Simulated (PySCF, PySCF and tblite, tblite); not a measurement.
**C₄H₄O₂: conformers and averaged spectra**

Aim: find the conformers of C₄H₄O₂ (`C#CC(=O)OC`), weigh them, and average their properties.

Computed with tblite 0.8.0 (tight binding) and PySCF 2.14.0 (DFT, with response routines of our own); each step states its level. Atoms count from 0 throughout.

## 1. The molecule as given

10 atoms, charge 0, multiplicity 1; geometry from: MMFF94s geometry.

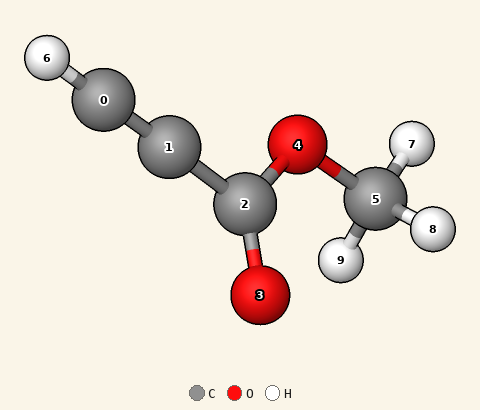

The starting geometry (carbon grey, oxygen red, hydrogen white), atoms numbered.

## 2. GFN2-xTB relaxation, conformer 1

The job: settings as JSON, then the geometry in Å.

```
{"job": {"xc": "GFN2-xTB", "basis": "xTB", "kind": "relax"}, "charge": 0, "multiplicity": 1}
C      2.909500     0.175700     0.240900
C      1.742400    -0.089900     0.034800
C      0.372700    -0.427800    -0.189700
O      0.043000    -1.465500    -0.740000
O     -0.477800     0.546500     0.252900
C     -1.860400     0.254200     0.023500
H      3.925200     0.420600     0.411300
H     -2.439400     1.096100     0.414800
H     -2.055600     0.146800    -1.042800
H     -2.150700    -0.652100     0.571900
```

Command:

```console
> OMP_NUM_THREADS=1 python ens_run.py task.json out
```

The driver reads the study from task.json and runs its stages one after another.

What it wrote:

```text
step      E/eV     max force
  0    -507.59775    1.909
  1    -507.57080    4.238
  2    -507.64431    0.819
  3    -507.64643    1.107
  4    -507.65621    0.223
  5    -507.65923    0.193
  6    -507.66297    0.239
  7    -507.66443    0.153
  8    -507.66505    0.063
  9    -507.66536    0.081
 10    -507.66554    0.056
 11    -507.66560    0.023
 12    -507.66560    0.023
 13    -507.66561    0.020
 14    -507.66563    0.018
 15    -507.66565    0.016
 16    -507.66566    0.038
 17    -507.66568    0.030
 18    -507.66570    0.015
 19    -507.66572    0.008
 20    -507.66572    0.008
 21    -507.66573    0.009
 22    -507.66574    0.010
 23    -507.66575    0.009
 24    -507.66575    0.008
 25    -507.66576    0.006
 26    -507.66576    0.005
 27    -507.66576    0.006
 28    -507.66577    0.007
 29    -507.66577    0.007
 30    -507.66578    0.006
 31    -507.66578    0.008
 32    -507.66579    0.010
 33    -507.66579    0.009
 34    -507.66580    0.005
 35    -507.66580    0.004
```

The energy fell by 0.068 eV, and the atoms moved 0.03 Å (root mean square).

## 3. DFT optimisation, start 1: PBE0-D3(BJ)/def2-SVP

The job: settings as JSON, then the geometry in Å.

```
{"job": {"kind": "geom", "xc": "PBE0", "basis": "def2-SVP", "d3": "d3bj", "grid": 1, "maxiter": 40}, "charge": 0, "multiplicity": 1}
C      2.896878     0.184766     0.241387
C      1.737764    -0.061967     0.056540
C      0.366159    -0.433750    -0.201875
O      0.030214    -1.458291    -0.735107
O     -0.473380     0.513735     0.231825
C     -1.765474     0.065897     0.611377
H      3.907332     0.417286     0.411505
H     -2.313083     0.950402     0.926218
H     -2.264935    -0.413918    -0.233256
H     -1.693786    -0.652715     1.430920
```

What it wrote:

```text
step      E/eV     max force
  0     -8289.40078   1.0553
  1     -8289.50573   0.4507
  2     -8289.52442   0.6841
  3     -8289.51899   0.6170
  4     -8289.52170   0.8151
  5     -8289.54137   0.3772
  6     -8289.55016   0.1029
  7     -8289.55440   0.4031
  8     -8289.55661   0.1674
  9     -8289.55742   0.1887
 10     -8289.55819   0.0886
 11     -8289.55829   0.0404
 12     -8289.55834   0.0342
 13     -8289.55835   0.0234
```

It took 48 s on 1 thread of Intel Xeon at 2.60GHz, shared host; peak memory 0.41 GiB.

Gain 0.158 eV; displacement 0.29 Å root mean square.

## 4. Shieldings, conformer 1: wB97X-D/pcSseg-1 in chloroform

The job: settings as JSON, then the geometry in Å.

```
{"job": {"xc": "wB97X-D", "basis": "pcSseg-1", "solvent": "chloroform", "kind": "nmr", "pop": true}, "charge": 0, "multiplicity": 1}
C      2.944413     0.242851     0.111427
C      1.775714    -0.070207     0.097304
C      0.391665    -0.510653     0.050161
O      0.035621    -1.576663    -0.376813
O     -0.426902     0.418928     0.542310
C     -1.803931     0.079860     0.543875
H      3.982717     0.521881     0.125879
H     -2.324626     0.925404     1.007895
H     -2.168690    -0.078386    -0.481851
H     -1.978293    -0.841570     1.119347
```

What it wrote:

```text
coarse grid: 9000 points
cycle   1  E = -304.8491168163  dE =  1.108e+00  |g| = 9.408e-01  |ddm| = 2.959e+00
cycle   2  E = -304.7564749307  dE =  9.264e-02  |g| = 1.243e+00  |ddm| = 1.600e+00
cycle   3  E = -305.0141109861  dE = -2.576e-01  |g| = 1.346e-01  |ddm| = 9.060e-01
cycle   4  E = -305.0168240727  dE = -2.713e-03  |g| = 6.420e-02  |ddm| = 1.072e-01
cycle   5  E = -305.0175392501  dE = -7.152e-04  |g| = 1.125e-02  |ddm| = 4.381e-02
cycle   6  E = -305.0175695208  dE = -3.027e-05  |g| = 3.380e-03  |ddm| = 1.325e-02
cycle   7  E = -305.0175732287  dE = -3.708e-06  |g| = 1.024e-03  |ddm| = 4.698e-03
final grid: 88736 points
cycle   8  E = -305.0753222314  dE = -1.167e-04  |g| = 3.870e-03  |ddm| = 4.554e-02
cycle   9  E = -305.0753238355  dE = -1.604e-06  |g| = 3.082e-03  |ddm| = 5.758e-03
cycle  10  E = -305.0753256512  dE = -1.816e-06  |g| = 1.058e-03  |ddm| = 2.245e-03
cycle  11  E = -305.0753258814  dE = -2.302e-07  |g| = 2.590e-04  |ddm| = 1.146e-03
cycle  12  E = -305.0753259013  dE = -1.989e-08  |g| = 8.100e-05  |ddm| = 3.557e-04
cycle  13  E = -305.0753259037  dE = -2.426e-09  |g| = 4.377e-05  |ddm| = 1.336e-04
cycle  14  E = -305.0753259046  dE = -8.341e-10  |g| = 1.784e-05  |ddm| = 6.883e-05
converged SCF energy = -305.0753259046

GIAO shielding tensors (ppm)
atom      isotropic    diamagn.    paramagn.     s11        s22        s33       span
  0 C      100.317     256.324    -156.006     23.342     38.739    238.871    215.530
  1 C      107.481     251.603    -144.122      6.119     21.501    294.822    288.703
  2 C       24.994     251.031    -226.037    -74.640     74.177     75.445    150.086
  3 O     -100.143     405.364    -505.507   -369.635   -238.513    307.718    677.353
  4 O      133.978     402.849    -268.870    -61.979    228.246    235.667    297.646
  5 C      130.896     243.696    -112.801     99.742    116.878    176.067     76.325
  6 H       28.221      30.959      -2.738     23.536     23.854     37.273     13.737
  7 H       27.542      27.570      -0.028     23.807     25.992     32.827      9.021
  8 H       27.608      28.842      -1.234     24.003     25.450     33.370      9.367
  9 H       27.527      28.200      -0.673     24.001     25.432     33.149      9.148
```

It took 15 s on 1 thread of Intel Xeon at 2.60GHz, shared host; peak memory 0.78 GiB.

This run: HOMO -10.39 eV, LUMO 0.39 eV; dipole 2.22 D.

Orbitals, density, ELF and potential are computed afterwards from the orbital file.

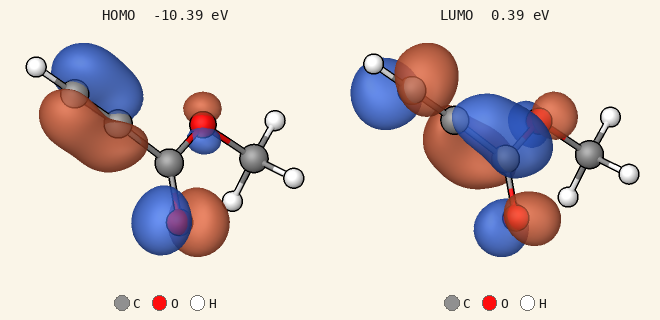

wB97X-D/pcSseg-1 orbitals near the gap, drawn at the value that encloses 70 % of each; the two colours are the two signs.

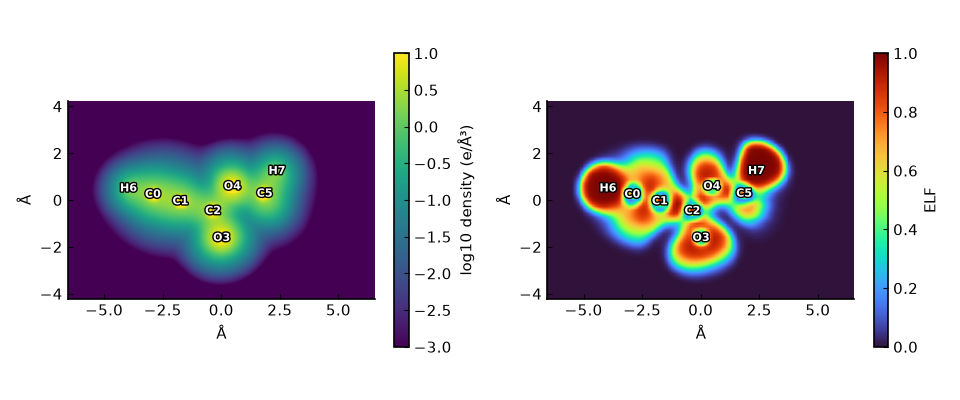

Density (left) and ELF (right) in a plane through or near 8 of the atoms.

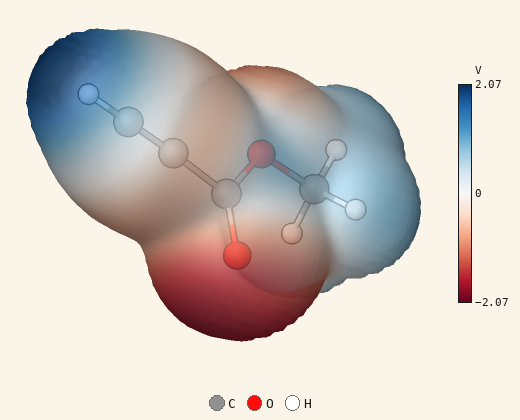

The potential that a unit positive charge feels on the 0.002 e/bohr³ surface, from -1.83 V near O3 to 2.07 V near H6.

## 5. Single-point energy, conformer 1: CAM-B3LYP/def2-TZVP in chloroform

The job, as its differences from that of step 4:

```diff
@@ -1,2 +1,2 @@
-{"job": {"xc": "wB97X-D", "basis": "pcSseg-1", "solvent": "chloroform", "kind": "nmr", "pop": true}, "charge": 0, "multiplicity": 1}
+{"job": {"xc": "CAM-B3LYP", "basis": "def2-TZVP", "solvent": "chloroform", "kind": "sp"}, "charge": 0, "multiplicity": 1}
 C      2.944413     0.242851     0.111427
```

What it wrote:

```text
coarse grid: 9000 points
cycle   1  E = -305.0373489630  dE =  1.079e+00  |g| = 9.528e-01  |ddm| = 3.071e+00
cycle   2  E = -304.8731369268  dE =  1.642e-01  |g| = 1.401e+00  |ddm| = 2.296e+00
cycle   3  E = -305.1982712698  dE = -3.251e-01  |g| = 1.615e-01  |ddm| = 1.463e+00
cycle   4  E = -305.2020729419  dE = -3.802e-03  |g| = 7.745e-02  |ddm| = 1.765e-01
cycle   5  E = -305.2030557501  dE = -9.828e-04  |g| = 1.346e-02  |ddm| = 6.866e-02
cycle   6  E = -305.2030946337  dE = -3.888e-05  |g| = 3.656e-03  |ddm| = 1.437e-02
cycle   7  E = -305.2030983553  dE = -3.722e-06  |g| = 8.356e-04  |ddm| = 5.292e-03
final grid: 88736 points
cycle   8  E = -305.2012860579  dE = -2.968e-05  |g| = 3.426e-03  |ddm| = 5.865e-02
cycle   9  E = -305.2012860400  dE =  1.792e-08  |g| = 3.570e-03  |ddm| = 5.738e-03
cycle  10  E = -305.2012882660  dE = -2.226e-06  |g| = 5.406e-04  |ddm| = 2.887e-03
cycle  11  E = -305.2012883069  dE = -4.089e-08  |g| = 2.208e-04  |ddm| = 7.040e-04
cycle  12  E = -305.2012883148  dE = -7.944e-09  |g| = 8.366e-05  |ddm| = 2.374e-04
cycle  13  E = -305.2012883162  dE = -1.357e-09  |g| = 2.321e-05  |ddm| = 1.029e-04
cycle  14  E = -305.2012883163  dE = -1.544e-10  |g| = 6.606e-06  |ddm| = 3.520e-05
converged SCF energy = -305.2012883163
```

Run time: 10 s. Hardware: 1 thread of Intel Xeon at 2.60GHz, shared host; peak memory 0.9 GiB.

Key values: HOMO -9.86 eV, LUMO -0.27 eV; dipole 2.29 D.

## 6. Couplings, conformer 1: B3LYP/pcJ-1

The job, as its differences from that of step 5:

```diff
@@ -1,2 +1,2 @@
-{"job": {"xc": "CAM-B3LYP", "basis": "def2-TZVP", "solvent": "chloroform", "kind": "sp"}, "charge": 0, "multiplicity": 1}
+{"job": {"xc": "B3LYP", "basis": "pcJ-1", "kind": "j"}, "charge": 0, "multiplicity": 1}
 C      2.944413     0.242851     0.111427
```

What it wrote:

```text
coarse grid: 9000 points
cycle   1  E = -304.9820548718  dE =  9.677e-01  |g| = 9.635e-01  |ddm| = 2.895e+00
cycle   2  E = -304.5079185620  dE =  4.741e-01  |g| = 1.862e+00  |ddm| = 1.918e+00
cycle   3  E = -305.1210186447  dE = -6.131e-01  |g| = 3.769e-01  |ddm| = 1.463e+00
cycle   4  E = -305.1462077008  dE = -2.519e-02  |g| = 1.217e-01  |ddm| = 2.930e-01
cycle   5  E = -305.1484132507  dE = -2.206e-03  |g| = 3.280e-02  |ddm| = 7.614e-02
cycle   6  E = -305.1486525090  dE = -2.393e-04  |g| = 6.871e-03  |ddm| = 2.722e-02
cycle   7  E = -305.1486601392  dE = -7.630e-06  |g| = 3.214e-03  |ddm| = 6.080e-03
cycle   8  E = -305.1486621784  dE = -2.039e-06  |g| = 1.484e-03  |ddm| = 2.736e-03
final grid: 88736 points
cycle   9  E = -305.2180574927  dE = -1.354e-04  |g| = 7.281e-03  |ddm| = 1.560e-02
cycle  10  E = -305.2180330154  dE =  2.448e-05  |g| = 1.272e-02  |ddm| = 1.121e-02
cycle  11  E = -305.2180651864  dE = -3.217e-05  |g| = 2.792e-03  |ddm| = 8.396e-03
cycle  12  E = -305.2180667368  dE = -1.550e-06  |g| = 9.425e-04  |ddm| = 1.957e-03
cycle  13  E = -305.2180668989  dE = -1.621e-07  |g| = 2.967e-04  |ddm| = 6.562e-04
cycle  14  E = -305.2180669171  dE = -1.822e-08  |g| = 4.803e-05  |ddm| = 1.956e-04
cycle  15  E = -305.2180669174  dE = -3.247e-10  |g| = 2.682e-05  |ddm| = 4.469e-05
converged SCF energy = -305.2180669174

Indirect spin-spin couplings (Hz)
  i      j    bonds     total        FC       PSO       DSO        SD
  0 C    1 C    1    203.381   194.633     8.642     0.105         -
  0 C    2 C    2     20.197    19.291     0.994    -0.089         -
  0 C    3 O    3     -2.830    -1.052    -1.834     0.056         -
  0 C    4 O    3     -4.278    -3.740    -0.573     0.036         -
  0 C    5 C    4      0.592     0.566     0.112    -0.087         -
  0 C    6 H    1    279.066   280.245    -1.543     0.363         -
  0 C    7 H    5      0.183     0.147     0.301    -0.265         -
  0 C    8 H    5      0.211     0.180     0.314    -0.283         -
  0 C    9 H    5      0.187     0.155     0.317    -0.285         -
  1 C    2 C    1    136.229   138.173    -2.283     0.339         -
  1 C    3 O    2     -4.503    -4.899     0.365     0.032         -
  1 C    4 O    2    -31.155   -31.194     0.059    -0.020         -
  1 C    5 C    3      2.737     2.722     0.110    -0.095         -
  1 C    6 H    2     51.933    47.330     5.723    -1.120         -
  1 C    7 H    4     -0.165    -0.171     0.322    -0.316         -
  1 C    8 H    4     -1.011    -1.008     0.279    -0.282         -
  1 C    9 H    4     -1.014    -1.012     0.280    -0.282         -
  2 C    3 O    1     27.575    14.908    12.779    -0.113         -
  2 C    4 O    1     28.877    21.606     7.443    -0.172         -
  2 C    5 C    2     -1.999    -1.661    -0.309    -0.029         -
  2 C    6 H    3      5.398     5.332     0.425    -0.360         -
  2 C    7 H    3     10.837    10.931     0.481    -0.574         -
  2 C    8 H    3      1.591     1.875    -0.251    -0.033         -
  2 C    9 H    3      1.991     2.290    -0.290    -0.009         -
  3 O    5 C    3     -1.625    -1.916     0.290     0.002         -
  3 O    6 H    4      0.453     0.638    -0.377     0.191         -
  3 O    7 H    4     -0.532    -0.727    -0.073     0.268         -
  3 O    8 H    4     -0.278    -0.507     0.292    -0.064         -
  3 O    9 H    4     -0.306    -0.540     0.317    -0.083         -
  4 O    5 C    1     21.392    22.387    -0.881    -0.114         -
  4 O    6 H    4      0.551     0.587    -0.183     0.146         -
  4 O    7 H    2    -16.124   -15.603    -0.571     0.051         -
  4 O    8 H    2     -1.754    -1.127    -0.750     0.123         -
  4 O    9 H    2     -1.678    -1.037    -0.766     0.124         -
  5 C    6 H    5     -0.226    -0.202     0.257    -0.281         -
  5 C    7 H    1    154.145   153.269     0.177     0.700         -
  5 C    8 H    1    152.486   151.608     0.118     0.760         -
  5 C    9 H    1    152.335   151.461     0.110     0.764         -
  6 H    8 H    6     -0.324    -0.230     0.858    -0.952         -
  6 H    9 H    6     -0.307    -0.213     0.862    -0.957         -
  7 H    8 H    2    -11.039   -11.015     2.624    -2.647         -
  7 H    9 H    2    -11.033   -11.008     2.616    -2.641         -
  8 H    9 H    2    -13.468   -13.513     2.319    -2.274         -
```

Run time: 14 s. Hardware: 1 thread of Intel Xeon at 2.60GHz, shared host; peak memory 0.86 GiB.

Key values: HOMO -8.02 eV, LUMO -1.54 eV; dipole 1.86 D.

(Part 1 of 2 ends here.)
